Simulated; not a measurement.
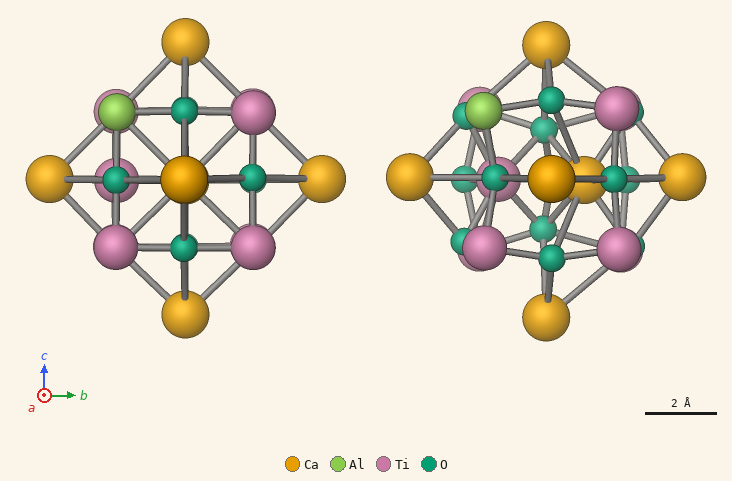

Two geometries of a defect cell of composition Ca8AlTi8O24, drawn at one scale. One is the start of a relaxation, the other its converged end. The picture is a ball-and-stick view of the atoms within 4.2 Å of the atom that moves most (axes of the cell of the calculation (origin shifted)), seen along the a axis.

The calculation used an electronic-structure code, DFT, PBEsol, PAW, plane waves. Set-up: plane-wave cutoff 420 eV; k-point mesh 1 × 1 × 1; mesh shifted by (0.25, 0.25, 0.25); collinear spin; atoms relaxed in a fixed cell; force threshold 0.03 eV/Å; at most 80 steps.

Which one is relaxed?

The right one is the relaxed one. The largest move is that of a Ca atom, 0.93 Å along +b. Largest moves by element: Ca 0.93 Å, O 0.74 Å, Ti 0.62 Å, Al 0.06 Å. The cell stays as it was. Some distances before and after: Ca–O 2.776 → 4.028 Å, O–Ti 3.352 → 2.155 Å, O–Ti 3.268 → 2.134 Å, Ca–O 2.736 → 3.806 Å. New bonds form: O–Ti (3.27 → 2.13 Å), O–Ti (3.35 → 2.15 Å). Bonds break: Ca–O (2.73 → 3.79 Å), Ca–O (2.74 → 3.81 Å), Ca–O (2.78 → 4.03 Å). Bond angles that change, for instance: O–Ti–O 179.5° → 120.2°, Ca–O–Ti 89.0° → 143.3°, Ca–O–Ti 91.2° → 144.6°. Over 16 geometry steps the energy falls by 9.994 eV per cell of the calculation. Largest force component: 10 eV/Å at the start, 0.017 eV/Å at the end.

Limits of the set-up: the periodic images lie only 7.7 Å apart, so the values are limited by the cell's size.

Run time: the PBEsol relaxation behind this (41 atoms in its input) needed 28 s of wall time on one NVIDIA GB300 GPU, with 8 threads of Arm Neoverse V2. Launch command: `dft run in.yaml --threads 8 --pin off --max-ram 118750MiB --runs-dir r --events-out ev --progress --plain --backend cuda --devices 0,`. The host was shared, so the time is rough. The program was a development build.
